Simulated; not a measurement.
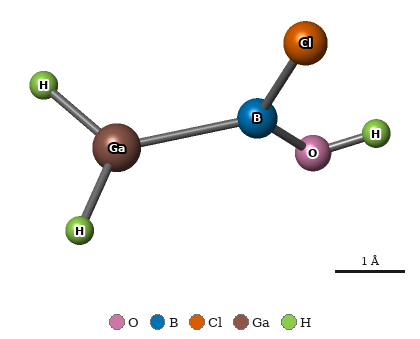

**Figure 1.** The input geometry (ball-and-stick view, seen at a tilt). Sticks mark near contacts. Bond lengths as drawn: B–Cl 1.79 Å, B–Ga 2.09 Å, B–O 1.34 Å, Ga–H 1.57 Å and H–O 0.97 Å.

**Geometry relaxation, with input and output: GaBH$_{3}$ClO**

The run: geometry relaxation of GaBH$_{3}$ClO. Method and program: PBE0/def2-SVP, RKS.

The geometry comes from this level: PBE0-D4/def2-TZVP. Figures and captions count atoms from 1; the log counts them from 0 in places.

## Output
```
The last accepted step is kept in runs//last_step.txt (removed where the run ends without a failure and the disk answers)
Functional definition: PBE0
  name "PBE0"
  parameter a = 0.25
  parameter kappa = 0.804
  parameter beta = 0.06672455060314922
  exchange = (1 - a)*pbe_x(kappa = kappa, mu = beta*pi^2/3) + a*exact_x
  correlation = pbe_c(beta = beta)
983 factors; integrals over basis functions are off by at most 2.3e-4 eV
mean field evaluation 1: about -67644.3159 eV, gradient 4.5e1 eV
mean field evaluation 2: about -67638.7810 eV, gradient 7.1e1 eV
mean field evaluation 4: about -67647.7976 eV, gradient 2.7e0 eV
mean field evaluation 8: about -67647.8339 eV, gradient 1.1e-1 eV
mean field evaluation 16: about -67647.8340 eV, gradient 6.0e-5 eV
mean field -67647.83397638 eV, -2486.0120452831 hartree, gradient 6.0e-5 eV, S^2 0.000000; 0 other end points of the search recorded, 0 dependent functions left out
the calculation of the forces begins
reference -67647.83400480 eV, -2486.0120463278 hartree; 32, 32 occupied and 61, 61 virtual orbitals, 983 factors
relax step   1: F+E_penalty+E_count = -67647.83397638 eV  Δ(F+E_penalty+E_count) = +0.000e0 eV  max|allowed force component| = 1.703e-1 eV/Å  Δτ_max = 0.0000 Å  (26 SCF iters, accepted)
these checks for a lower state are left out or cut short: starts, cluster_reference, orbital_swaps, neighbouring_geometries, increment
983 factors; integrals over basis functions are off by at most 2.3e-4 eV
mean field -67647.83473860 eV, -2486.0120732943 hartree, gradient 1.6e-5 eV, S^2 0.000000; 0 other end points of the search recorded, 0 dependent functions left out
the calculation of the forces begins
reference -67647.83476704 eV, -2486.0120743393 hartree; 32, 32 occupied and 61, 61 virtual orbitals, 983 factors
relax step   2: F+E_penalty+E_count = -67647.83473860 eV  Δ(F+E_penalty+E_count) = -7.622e-4 eV  max|allowed force component| = 6.149e-2 eV/Å  Δτ_max = 0.0081 Å  (24 SCF iters, accepted)
these checks for a lower state are left out or cut short: starts, cluster_reference, orbital_swaps, neighbouring_geometries, increment
983 factors; integrals over basis functions are off by at most 2.3e-4 eV
mean field -67647.83494511 eV, -2486.0120808835 hartree, gradient 1.7e-5 eV, S^2 0.000000; 0 other end points of the search recorded, 0 dependent functions left out
the calculation of the forces begins
reference -67647.83497355 eV, -2486.0120819285 hartree; 32, 32 occupied and 61, 61 virtual orbitals, 983 factors
relax step   3: F+E_penalty+E_count = -67647.83494511 eV  Δ(F+E_penalty+E_count) = -2.065e-4 eV  max|allowed force component| = 1.215e-2 eV/Å  Δτ_max = 0.0042 Å  (24 SCF iters, accepted)
these checks for a lower state are left out or cut short: starts, cluster_reference, orbital_swaps, neighbouring_geometries, increment
983 factors; integrals over basis functions are off by at most 2.4e-4 eV
mean field evaluation 32: about -67647.8350 eV, gradient 4.2e-4 eV
mean field -67647.83497338 eV, -2486.0120819222 hartree, gradient 1.5e-5 eV, S^2 0.000000; 0 other end points of the search recorded, 0 dependent functions left out
the calculation of the forces begins
reference -67647.83500182 eV, -2486.0120829673 hartree; 32, 32 occupied and 61, 61 virtual orbitals, 983 factors
relax step   4: F+E_penalty+E_count = -67647.83497338 eV  Δ(F+E_penalty+E_count) = -2.827e-5 eV  max|allowed force component| = 1.970e-2 eV/Å  Δτ_max = 0.0044 Å  (25 SCF iters, accepted)
these checks for a lower state are left out or cut short: starts, cluster_reference, orbital_swaps, neighbouring_geometries, increment
983 factors; integrals over basis functions are off by at most 2.4e-4 eV
mean field -67647.83502646 eV, -2486.0120838728 hartree, gradient 1.6e-5 eV, S^2 0.000000; 0 other end points of the search recorded, 0 dependent functions left out
the calculation of the forces begins
reference -67647.83505489 eV, -2486.0120849176 hartree; 32, 32 occupied and 61, 61 virtual orbitals, 983 factors
relax step   5: F+E_penalty+E_count = -67647.83502646 eV  Δ(F+E_penalty+E_count) = -5.308e-5 eV  max|allowed force component| = 9.009e-3 eV/Å  Δτ_max = 0.0024 Å  (23 SCF iters, accepted)
```

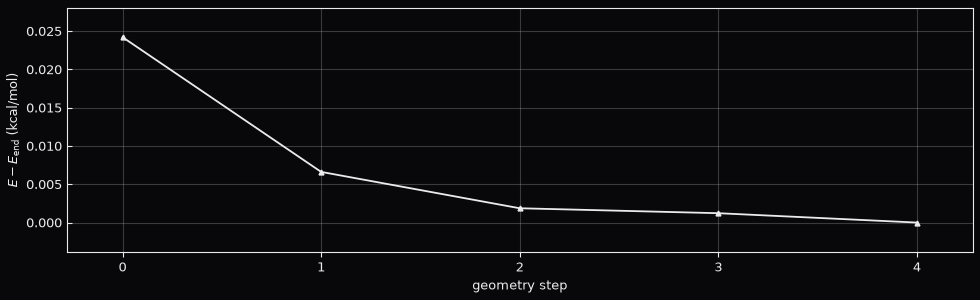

**Figure 2.** Progress of the relaxation, step by step (the first geometry is step 0 here and step 1 in the log). The largest moves after the best rigid fit, 0.014 Å, are those of B2 and H5. By element the largest moves are H 0.014 Å, B 0.014 Å, O 0.011 Å, Cl 0.008 Å, Ga 0.004 Å. Among the contacts that change: B2–Cl3 1.789 → 1.793 Å. The energy falls by 0.02 kcal/mol in 4 geometry steps. The largest force component goes from 0.17 to 0.009 eV/Å. (Atoms are counted from 1 in the order of the input.)

```
983 factors; integrals over basis functions are off by at most 2.4e-4 eV
mean field -67647.83502646 eV, -2486.0120838728 hartree, gradient 1.6e-5 eV, S^2 0.000000; 1 other end points of the search recorded, 0 dependent functions left out
the calculation of the forces begins
reference -67647.83505489 eV, -2486.0120849176 hartree; 32, 32 occupied and 61, 61 virtual orbitals, 983 factors
Total energy: -67647.83505489 eV, -2486.0120849176 hartree
Atom 0 at    -0.851656    -1.236576     0.932287 Å, force    -0.005272    -0.003855     0.002424 eV/Å
Atom 1 at    -0.041514    -0.664808     0.027677 Å, force     0.009009     0.004251    -0.001335 eV/Å
Atom 2 at     0.898897    -1.729226    -1.066928 Å, force    -0.003680     0.004028     0.002182 eV/Å
Atom 3 at     0.200080     1.404681    -0.188509 Å, force     0.000195    -0.005755    -0.003166 eV/Å
Atom 4 at    -0.844426    -2.204012     0.898032 Å, force     0.001467     0.003666    -0.001460 eV/Å
Atom 5 at    -0.685476     2.238958    -1.190382 Å, force    -0.000292    -0.000381     0.001142 eV/Å
Atom 6 at     1.323895     2.191084     0.587822 Å, force    -0.001427    -0.001953     0.000213 eV/Å
Dipole moment:    -0.127245    -0.307913     0.135975 e Å
```

## Trajectory as extended XYZ (Å, eV, eV/Å), 5 frames, from step=1 to step=5
```
7
Properties=species:S:1:pos:R:3:forces:R:3 step=1 energy=-67647.83398
O    -0.8455   -1.2291    0.9271    0.0107   0.1703  -0.0079
B    -0.0319   -0.6649    0.0179   -0.0802  -0.0212   0.0910
Cl    0.8990   -1.7362   -1.0705    0.0397  -0.0358  -0.0458
Ga    0.2024    1.4062   -0.1908   -0.0090  -0.0777   0.0092
H    -0.8509   -2.1943    0.9059    0.0257  -0.1156  -0.0324
H    -0.6913    2.2325   -1.1861   -0.0180   0.0411  -0.0286
H     1.3180    2.1859    0.5965    0.0311   0.0389   0.0145
7
Properties=species:S:1:pos:R:3:forces:R:3 step=2 energy=-67647.83474
O    -0.8474   -1.2323    0.9287   -0.0004   0.0615   0.0023
B    -0.0345   -0.6673    0.0208   -0.0431  -0.0031   0.0483
Cl    0.8990   -1.7366   -1.0698    0.0221  -0.0205  -0.0251
Ga    0.2015    1.4035   -0.1900   -0.0005  -0.0136   0.0002
H    -0.8498   -2.1992    0.9045    0.0189  -0.0308  -0.0226
H    -0.6873    2.2395   -1.1863   -0.0070   0.0035  -0.0087
H     1.3183    2.1926    0.5921    0.0099   0.0030   0.0056
7
Properties=species:S:1:pos:R:3:forces:R:3 step=3 energy=-67647.83494
O    -0.8490   -1.2332    0.9302   -0.0121  -0.0093   0.0120
B    -0.0374   -0.6665    0.0237   -0.0044   0.0066   0.0083
Cl    0.8993   -1.7337   -1.0691    0.0049  -0.0075  -0.0063
Ga    0.2010    1.4032   -0.1896    0.0012   0.0100  -0.0023
H    -0.8476   -2.2009    0.9019    0.0101   0.0110  -0.0110
H    -0.6873    2.2393   -1.1884    0.0046  -0.0052   0.0038
H     1.3209    2.1918    0.5912   -0.0042  -0.0055  -0.0044
7
Properties=species:S:1:pos:R:3:forces:R:3 step=4 energy=-67647.83497
O    -0.8511   -1.2368    0.9318    0.0032   0.0156   0.0002
B    -0.0395   -0.6660    0.0274   -0.0081   0.0125   0.0012
Cl    0.8985   -1.7310   -1.0679    0.0023  -0.0009  -0.0001
Ga    0.2014    1.4052   -0.1901   -0.0070  -0.0197   0.0097
H    -0.8461   -2.2042    0.8995    0.0063  -0.0005  -0.0078
H    -0.6860    2.2403   -1.1898    0.0024  -0.0044  -0.0005
H     1.3226    2.1926    0.5890    0.0010  -0.0027  -0.0027
7
Properties=species:S:1:pos:R:3:forces:R:3 step=5 energy=-67647.83503
O    -0.8517   -1.2366    0.9323   -0.0053  -0.0039   0.0024
B    -0.0415   -0.6648    0.0277    0.0090   0.0043  -0.0013
Cl    0.8989   -1.7292   -1.0669   -0.0037   0.0040   0.0022
Ga    0.2001    1.4047   -0.1885    0.0002  -0.0058  -0.0032
H    -0.8444   -2.2040    0.8980    0.0015   0.0037  -0.0015
H    -0.6855    2.2390   -1.1904   -0.0003  -0.0004   0.0011
H     1.3239    2.1911    0.5878   -0.0014  -0.0020   0.0002
```

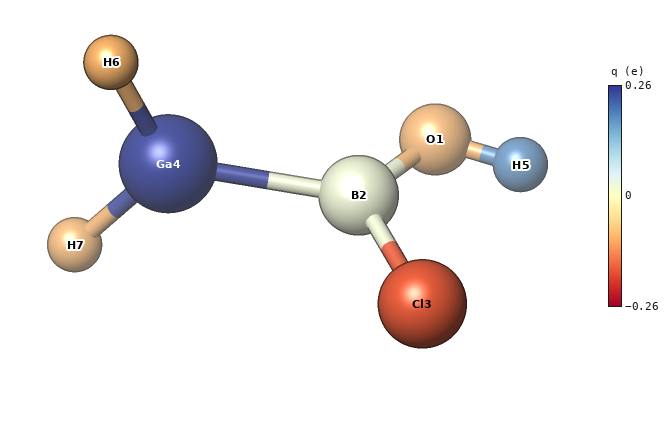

**Figure 3.** Mulliken charges, as the colour of each atom (ball-and-stick view, seen at a tilt; atoms are numbered from 1 in the order of the input). By element: O −0.10, B +0.02, Cl −0.17, Ga +0.25 and H −0.10 to +0.19 e.

The run was set up as follows.

## The input
```yaml
crystal:
  periodic: [false, false, false]
  atoms:
    - symbol: O
      position_ang: [-0.845500, -1.229100, 0.927100]
    - symbol: B
      position_ang: [-0.031900, -0.664900, 0.017900]
    - symbol: Cl
      position_ang: [0.899000, -1.736200, -1.070500]
    - symbol: Ga
      position_ang: [0.202400, 1.406200, -0.190800]
    - symbol: H
      position_ang: [-0.850900, -2.194300, 0.905900]
    - symbol: H
      position_ang: [-0.691300, 2.232500, -1.186100]
    - symbol: H
      position_ang: [1.318000, 2.185900, 0.596500]
basis:
  gaussian:
    orbitals: def2-SVP
hamiltonian:
  xc: pbe0
relax: {}
```

Command:
```bash
dft run input.yaml --threads 1 --pin off --max-ram 3480MiB --events-out events.jsonl --progress --plain --runs-dir runs
```

## Summary

```tsv
quantity	value
outcome	converged
total energy	−2486.012085 hartree
basis functions	93
largest force	0.010 eV/Å
SCF solution under orbital rotations	stable
dipole moment	1.73 D
hardware	1 thread of Arm Neoverse V2, 112 GiB of memory available, shared host
wall time	24 s
peak memory	0.2 GiB
```
